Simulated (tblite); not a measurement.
**Geometry relaxation of C7H13NOSi (part 1 of 4)**

System: C7H13NOSi.
Method: GFN2-xTB geometry optimisation, gas phase (tblite 0.8.0).

It belongs to a series of runs on one base structure; here: H on C replaced by CH2CN.

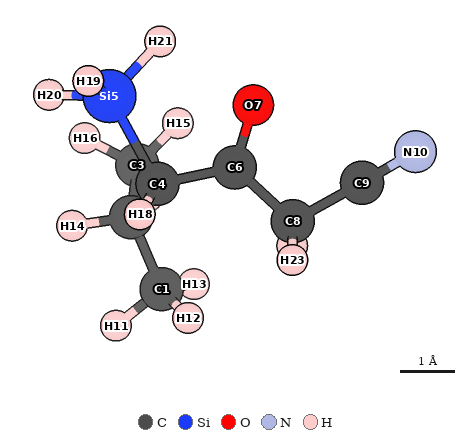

Figure 1. The structure as given in the input (ball-and-stick view, seen at a tilt; atoms are numbered from 1 in the order of the input). Bond lengths as drawn: C–C 1.48 to 1.52 Å, C–H 1.10 to 1.14 Å, C–N 1.16 Å, C–O 1.23 Å, C–Si 1.87 Å and H–Si 1.46 to 1.48 Å.

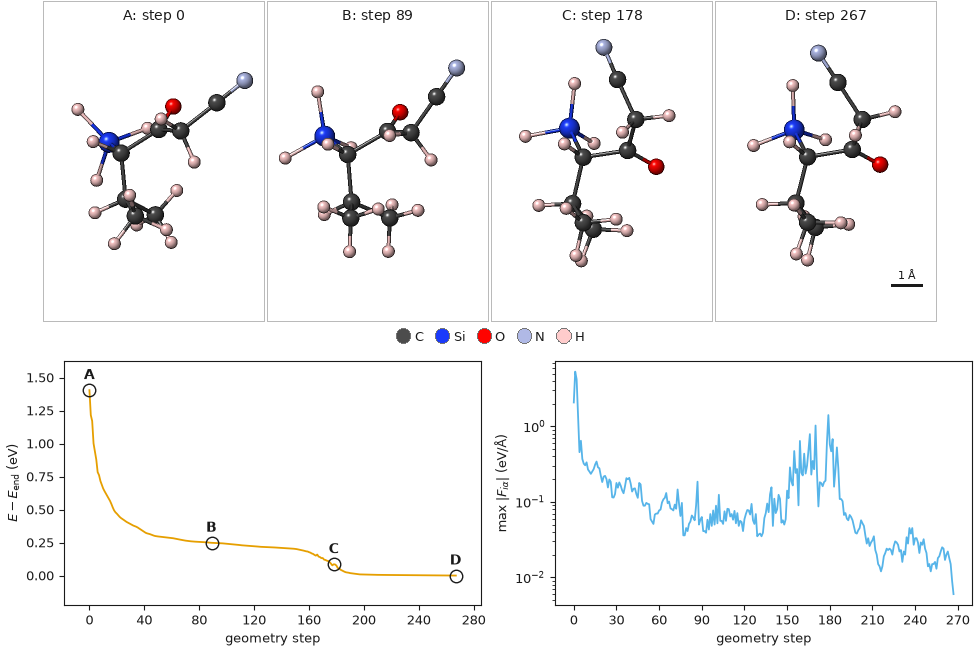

Figure 2. Frames of the relaxation (ball-and-stick view, seen at a tilt) above the curves, on which the letters mark them (steps are counted from 0).

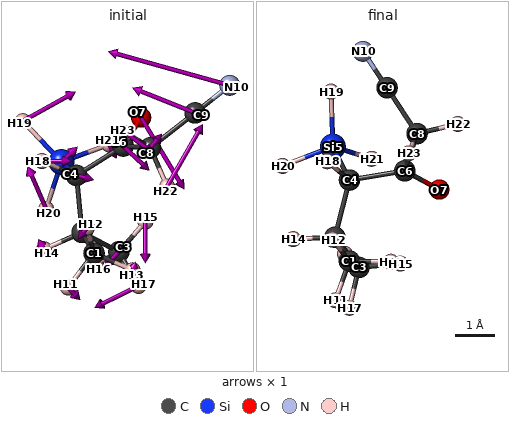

Figure 3. Before (left) and after (right) the relaxation, at one scale (ball-and-stick view, seen at a tilt). The pink arrows give the displacements, at true length. The largest move after the best rigid fit is that of N10, 3.31 Å. Largest moves by element: N 3.31 Å, O 2.20 Å, H 1.92 Å, C 1.78 Å, Si 0.62 Å. Among the contacts that change: C4–Si5 1.874 → 1.932 Å, C1–H11 1.141 → 1.088 Å, C6–C8 1.487 → 1.540 Å, C8–C9 1.485 → 1.434 Å. Among the angles that change: C4–C6–C8 124.9° → 115.2°, C2–C4–Si5 105.0° → 112.7°, C4–C6–O7 118.4° → 125.2°. Over 267 geometry steps the energy falls by 1.404 eV. Largest force component: 2.1 eV/Å at the start, 0.006 eV/Å at the end. (Atoms are counted from 1 in the order of the input.)

The input and output of the run follow.

Input file
```
{"job": {"kind": "relax", "xc": "GFN2-xTB", "basis": "xTB"}, "charge": 0, "multiplicity": 1}
C     -1.466900    -1.377100     0.561800
C     -1.223300     0.045700     0.163000
C     -1.320000     0.249400    -1.339100
C      0.030700     0.663500     0.705000
Si     0.036000     2.416200     0.040600
C      1.286000     0.033500     0.246300
O      2.097800     0.724200    -0.366300
C      1.659600    -1.386800     0.480400
C      2.990700    -1.610400    -0.139100
N      4.030800    -1.761600    -0.627400
H     -2.557200    -1.475700     0.882200
H     -0.893100    -1.757000     1.417800
H     -1.412300    -2.003200    -0.343700
H     -2.081600     0.632900     0.585600
H     -0.329600     0.431600    -1.799700
H     -1.945400     1.154700    -1.521600
H     -1.851700    -0.615700    -1.769600
H     -0.001100     0.784700     1.829600
H      0.523400     3.362500     1.061800
H     -1.286500     2.770000    -0.464700
H      0.959500     2.426600    -1.092300
H      0.971300    -2.081200    -0.058700
H      1.778100    -1.599700     1.558100
```

The first line tells a small driver script what to run in tblite; the rest is the geometry in Å.

Run as:
```bash
OMP_NUM_THREADS=1 python <driver script> task.json out
```

The program's output
```
step      E/eV     max force
  0    -822.96338    2.440
  1    -823.15258    5.941
  2    -823.19689    4.702
  3    -823.36702    1.847
  4    -823.42876    0.575
  5    -823.48968    0.756
  6    -823.58470    0.432
  7    -823.60697    0.346
  8    -823.65115    0.375
  9    -823.67884    0.454
 10    -823.70792    0.339
 11    -823.72838    0.294
 12    -823.74681    0.278
 13    -823.76396    0.285
 14    -823.78248    0.306
 15    -823.80202    0.313
 16    -823.82539    0.345
 17    -823.85186    0.343
 18    -823.87448    0.300
 19    -823.88904    0.232
 20    -823.89926    0.222
 21    -823.91114    0.249
 22    -823.92300    0.228
 23    -823.93204    0.217
 24    -823.93889    0.164
 25    -823.94623    0.201
 26    -823.95413    0.211
 27    -823.96105    0.195
 28    -823.96664    0.136
 29    -823.97190    0.150
 30    -823.97773    0.195
 31    -823.98389    0.207
 32    -823.98930    0.193
 33    -823.99332    0.218
 34    -823.99739    0.151
 35    -824.00272    0.176
 36    -824.00972    0.202
 37    -824.01659    0.228
 38    -824.02397    0.257
 39    -824.03131    0.232
 40    -824.03846    0.200
 41    -824.04404    0.154
 42    -824.04804    0.156
 43    -824.05070    0.187
 44    -824.05369    0.141
 45    -824.05784    0.135
 46    -824.06166    0.181
 47    -824.06561    0.183
 48    -824.06843    0.133
 49    -824.07034    0.098
 50    -824.07159    0.100
 51    -824.07277    0.109
 52    -824.07413    0.114
 53    -824.07549    0.096
 54    -824.07665    0.077
 55    -824.07755    0.075
 56    -824.07846    0.069
 57    -824.07961    0.076
 58    -824.08105    0.079
 59    -824.08243    0.072
 60    -824.08368    0.082
 61    -824.08506    0.089
 62    -824.08693    0.103
 63    -824.08921    0.117
 64    -824.09155    0.123
 65    -824.09349    0.151
 66    -824.09546    0.099
 67    -824.09753    0.121
 68    -824.10012    0.088
 69    -824.10161    0.087
 70    -824.10319    0.083
 71    -824.10464    0.099
 72    -824.10630    0.100
 73    -824.10756    0.152
 74    -824.10845    0.103
 75    -824.10950    0.082
 76    -824.11040    0.102
 77    -824.11096    0.047
 78    -824.11148    0.048
 79    -824.11201    0.047
 80    -824.11261    0.051
 81    -824.11322    0.052
 82    -824.11379    0.063
 83    -824.11437    0.070
 84    -824.11516    0.073
 85    -824.11621    0.077
 86    -824.11735    0.111
 87    -824.11774    0.191
 88    -824.11914    0.059
 89    -824.11964    0.067
 90    -824.12007    0.067
 91    -824.12047    0.044
 92    -824.12093    0.046
 93    -824.12141    0.041
 94    -824.12188    0.058
 95    -824.12236    0.048
 96    -824.12296    0.069
 97    -824.12382    0.053
 98    -824.12476    0.078
 99    -824.12595    0.072
100    -824.12685    0.091
101    -824.12751    0.057
102    -824.12805    0.170
103    -824.12885    0.063
104    -824.13001    0.065
105    -824.13181    0.063
106    -824.13244    0.088
107    -824.13330    0.059
108    -824.13449    0.081
109    -824.13594    0.085
110    -824.13740    0.075
111    -824.13851    0.094
112    -824.13943    0.064
113    -824.14029    0.081
114    -824.14114    0.058
115    -824.14189    0.075
116    -824.14265    0.057
117    -824.14340    0.067
118    -824.14421    0.056
119    -824.14488    0.057
120    -824.14557    0.072
121    -824.14636    0.077
122    -824.14745    0.090
123    -824.14860    0.091
124    -824.14955    0.077
125    -824.15022    0.104
126    -824.15080    0.069
127    -824.15134    0.074
128    -824.15191    0.073
129    -824.15242    0.041
130    -824.15279    0.038
131    -824.15304    0.041
132    -824.15338    0.041
133    -824.15382    0.051
134    -824.15437    0.064
135    -824.15501    0.074
136    -824.15576    0.097
137    -824.15654    0.092
138    -824.15746    0.131
139    -824.15846    0.159
140    -824.15929    0.058
141    -824.15983    0.113
142    -824.16063    0.074
143    -824.16135    0.081
144    -824.16174    0.128
145    -824.16203    0.134
146    -824.16255    0.065
147    -824.16300    0.063
148    -824.16387    0.076
149    -824.16465    0.074
150    -824.16568    0.142
151    -824.16736    0.135
152    -824.16949    0.291
153    -824.17095    0.213
154    -824.17355    0.220
155    -824.17600    0.489
156    -824.17870    0.248
157    -824.18130    0.279
158    -824.18432    0.113
159    -824.18557    0.672
160    -824.19038    0.246
161    -824.19407    0.227
162    -824.20027    0.455
163    -824.20405    0.333
164    -824.21134    0.335
165    -824.21698    0.507
166    -824.20867    0.844
167    -824.22412    0.235
168    -824.22772    0.365
169    -824.23545    0.305
170    -824.23490    1.039
171    -824.24723    0.271
172    -824.24978    0.110
173    -824.25483    0.196
174    -824.25814    0.191
175    -824.26554    0.167
176    -824.27731    0.184
177    -824.29059    0.206
178    -824.28226    0.912
179    -824.28368    1.607
180    -824.29229    0.802
181    -824.31140    0.684
182    -824.31388    0.886
183    -824.32360    0.170
184    -824.32918    0.355
185    -824.33425    0.834
186    -824.33948    0.403
187    -824.34318    0.143
188    -824.34491    0.142
189    -824.34657    0.115
190    -824.34929    0.090
191    -824.35069    0.088
192    -824.35214    0.066
193    -824.35370    0.068
194    -824.35534    0.086
195    -824.35703    0.076
196    -824.35830    0.072
197    -824.35895    0.051
198    -824.35928    0.046
199    -824.35951    0.044
200    -824.35977    0.051
201    -824.36001    0.052
202    -824.36033    0.062
203    -824.36064    0.058
204    -824.36094    0.055
205    -824.36122    0.044
206    -824.36152    0.037
207    -824.36182    0.038
208    -824.36207    0.029
209    -824.36227    0.031
210    -824.36245    0.034
211    -824.36266    0.037
212    -824.36286    0.029
213    -824.36301    0.023
214    -824.36309    0.018
215    -824.36315    0.016
216    -824.36321    0.016
217    -824.36327    0.018
218    -824.36335    0.022
219    -824.36345    0.023
220    -824.36355    0.024
221    -824.36365    0.023
222    -824.36375    0.025
223    -824.36385    0.024
224    -824.36395    0.023
225    -824.36404    0.031
226    -824.36411    0.036
227    -824.36420    0.033
228    -824.36431    0.029
229    -824.36443    0.024
230    -824.36454    0.023
231    -824.36461    0.016
232    -824.36466    0.024
233    -824.36470    0.021
234    -824.36477    0.040
235    -824.36488    0.039
236    -824.36504    0.051
237    -824.36523    0.041
238    -824.36541    0.046
239    -824.36560    0.034
240    -824.36580    0.033
241    -824.36605    0.042
242    -824.36625    0.032
243    -824.36639    0.023
244    -824.36649    0.033
245    -824.36659    0.030
246    -824.36667    0.039
247    -824.36672    0.028
248    -824.36676    0.025
249    -824.36680    0.015
250    -824.36683    0.016
251    -824.36687    0.014
252    -824.36689    0.019
253    -824.36693    0.019
254    -824.36697    0.022
255    -824.36702    0.018
256    -824.36709    0.018
257    -824.36716    0.023
258    -824.36723    0.024
259    -824.36730    0.028
260    -824.36737    0.024
261    -824.36744    0.020
262    -824.36751    0.022
263    -824.36761    0.033
264    -824.36767    0.027
265    -824.36772    0.022
266    -824.36776    0.010
267    -824.36777    0.007
```

Trajectory as extended XYZ (Å, eV, eV/Å), 35 of the 268 frames kept, from step=0 to step=267
```
23
Properties=species:S:1:pos:R:3:forces:R:3 step=0 energy=-822.96338
C    -1.4669   -1.3771    0.5618   -1.9520  -1.4320   0.3020
C    -1.2233    0.0457    0.1630   -1.2450   0.6970   0.6530
C    -1.3200    0.2494   -1.3391   -0.4810   0.3310  -0.6580
C     0.0307    0.6635    0.7050   -0.0740   0.5190   1.4020
Si    0.0360    2.4162    0.0406    0.9530   1.6230  -0.5730
C     1.2860    0.0335    0.2463    1.3800   1.4080  -0.8370
O     2.0978    0.7242   -0.3663   -0.4560  -0.6870   0.6970
C     1.6596   -1.3868    0.4804    0.9630  -1.3780  -0.5180
C     2.9907   -1.6104   -0.1391    1.2280  -0.1230  -0.4990
N     4.0308   -1.7616   -0.6274   -2.0740   0.1930   0.9870
H    -2.5572   -1.4757    0.8822    1.1740  -0.0090  -0.2920
H    -0.8931   -1.7570    1.4178   -0.0030   0.1720  -0.5680
H    -1.4123   -2.0032   -0.3437    0.4320  -0.2340   0.7190
H    -2.0816    0.6329    0.5856    0.6380  -0.2260  -0.0050
H    -0.3296    0.4316   -1.7997   -0.7110  -0.4890   0.0830
H    -1.9454    1.1547   -1.5216    0.4900  -0.8390  -0.2590
H    -1.8517   -0.6157   -1.7696    0.4470   0.4980  -0.2210
H    -0.0011    0.7847    1.8296    0.0900  -0.8000  -0.9100
H     0.5234    3.3625    1.0618   -0.1890  -0.2190  -0.0850
H    -1.2865    2.7700   -0.4647   -0.0740   0.2900   0.3450
H     0.9595    2.4266   -1.0923   -0.3900   0.4690  -0.0770
H     0.9713   -2.0812   -0.0587    0.2570   0.3560   0.7200
H     1.7781   -1.5997    1.5581   -0.4030  -0.1210  -0.4070
23
Properties=species:S:1:pos:R:3:forces:R:3 step=8 energy=-823.65115
C    -1.5338   -1.4135    0.5677    0.1590   0.0060   0.0840
C    -1.2759    0.0586    0.1755   -0.0160  -0.2080  -0.1660
C    -1.3710    0.2318   -1.3503    0.0600  -0.0800  -0.0930
C     0.0407    0.6972    0.6807   -0.1130  -0.0670  -0.3050
Si    0.1103    2.5315    0.0095    0.0250  -0.0900   0.0940
C     1.3367    0.0860    0.2218    0.2430  -0.0240  -0.1400
O     2.1732    0.7728   -0.3241   -0.2480  -0.0650   0.2730
C     1.6809   -1.3923    0.4669    0.0860  -0.1160  -0.0180
C     2.9855   -1.6458   -0.1179    0.0620   0.0220  -0.0410
N     4.0091   -1.7883   -0.6077   -0.2620  -0.0940   0.1710
H    -2.5712   -1.5412    0.8839    0.1680  -0.0070  -0.1030
H    -0.8928   -1.7422    1.3798   -0.0820   0.1280   0.2600
H    -1.3480   -2.1009   -0.2575   -0.0620   0.1250  -0.0550
H    -2.0673    0.6552    0.6526    0.0990  -0.1000  -0.1320
H    -0.3821    0.3326   -1.7895    0.0670  -0.0020   0.0150
H    -1.9418    1.1152   -1.6128   -0.0170   0.0180  -0.0320
H    -1.8341   -0.6154   -1.8459   -0.1920  -0.1030   0.1310
H     0.0287    0.6383    1.7753    0.0690   0.0790  -0.0500
H     0.5305    3.4027    1.1138    0.0730  -0.1080  -0.1310
H    -1.2770    2.8743   -0.3587    0.1420   0.1200   0.1870
H     0.9278    2.5811   -1.2041   -0.2250   0.2200   0.1880
H     0.9557   -2.0731    0.0171   -0.0580   0.1310  -0.1530
H     1.7110   -1.6376    1.5339    0.0220   0.2120   0.0170
23
Properties=species:S:1:pos:R:3:forces:R:3 step=16 energy=-823.82539
C    -1.5041   -1.4359    0.5834    0.0830   0.1130   0.0740
C    -1.2707    0.0143    0.1272   -0.1300   0.0250  -0.2080
C    -1.3973    0.1500   -1.3873    0.0360   0.0210  -0.3420
C     0.0380    0.6800    0.5757   -0.0930   0.0630   0.0150
Si    0.1234    2.5456    0.0449   -0.0050   0.1490   0.0430
C     1.3625    0.1086    0.1867    0.2290   0.1260  -0.0880
O     2.2387    0.8492   -0.1947   -0.1110   0.0800  -0.0260
C     1.6611   -1.3675    0.4341    0.1070  -0.0660  -0.0250
C     2.9639   -1.7065   -0.0918    0.0850   0.1020  -0.1630
N     3.9902   -1.9120   -0.5517   -0.1580  -0.0980   0.1320
H    -2.5545   -1.5773    0.8405    0.0710  -0.0380  -0.1740
H    -0.9327   -1.6484    1.4825    0.0170  -0.1160   0.0370
H    -1.2445   -2.1482   -0.2028   -0.0120   0.0490   0.2020
H    -2.0627    0.6144    0.5829   -0.0310   0.0450   0.0760
H    -0.4198    0.2097   -1.8473    0.2510  -0.1810  -0.1060
H    -1.9143    1.0533   -1.6774   -0.1490   0.2610   0.0920
H    -1.9334   -0.6715   -1.8439   -0.1210  -0.2300   0.0460
H     0.0612    0.6142    1.6642   -0.0460   0.1500   0.3020
H     0.6650    3.3485    1.1371    0.1550  -0.1270   0.0680
H    -1.2513    3.0198   -0.1361   -0.1540  -0.0890   0.0700
H     0.8042    2.8239   -1.2092    0.0340  -0.1630  -0.0120
H     0.9064   -2.0061   -0.0230   -0.0050  -0.0210  -0.0110
H     1.6658   -1.5312    1.5161   -0.0530  -0.0550  -0.0020
23
Properties=species:S:1:pos:R:3:forces:R:3 step=24 energy=-823.93889
C    -1.4580   -1.4203    0.6030   -0.0410  -0.0210  -0.0480
C    -1.2515    0.0099    0.0707   -0.1200  -0.0180  -0.0020
C    -1.4079    0.0819   -1.4509    0.0230  -0.0370  -0.0310
C     0.0250    0.7238    0.5348   -0.0510  -0.0840   0.0580
Si    0.1119    2.6077    0.0972    0.0530  -0.1220   0.0490
C     1.3721    0.1836    0.1799    0.0500   0.0000  -0.0520
O     2.2473    0.9543   -0.1313    0.0640   0.0670  -0.0960
C     1.6565   -1.3030    0.3836    0.0050  -0.0320   0.0330
C     2.9478   -1.7195   -0.1048    0.0030   0.0360   0.0420
N     3.9641   -2.0807   -0.4809   -0.0260   0.0280  -0.0260
H    -2.5218   -1.6067    0.7322   -0.0590   0.0560   0.0420
H    -0.9774   -1.5768    1.5674   -0.0360   0.0650  -0.0310
H    -1.1153   -2.1827   -0.0915    0.1550   0.0170  -0.0510
H    -2.0632    0.6015    0.5019   -0.0780   0.0630   0.0690
H    -0.4493    0.0101   -1.9569    0.0930  -0.0240   0.0220
H    -1.8729    1.0236   -1.7339    0.1020   0.0030  -0.0410
H    -2.0356   -0.7244   -1.8201   -0.0950  -0.0220   0.0340
H     0.0243    0.6765    1.6297   -0.0560   0.0010   0.1390
H     0.8668    3.2218    1.1871   -0.0240   0.0530  -0.0280
H    -1.2848    3.0661    0.1005    0.0360   0.0170   0.0610
H     0.7052    2.8923   -1.1974   -0.0300  -0.0820  -0.0660
H     0.8923   -1.9302   -0.0730   -0.0120   0.0650  -0.1290
H     1.6195   -1.4818    1.4628    0.0450  -0.0300   0.0530
```

Time and hardware: the GFN2-xTB geometry optimisation behind this (23 atoms in its input) needed 2.7 s of wall time on one thread of Arm Neoverse V1, with a peak memory of 0.18 GiB. The host was shared, so the time is rough.
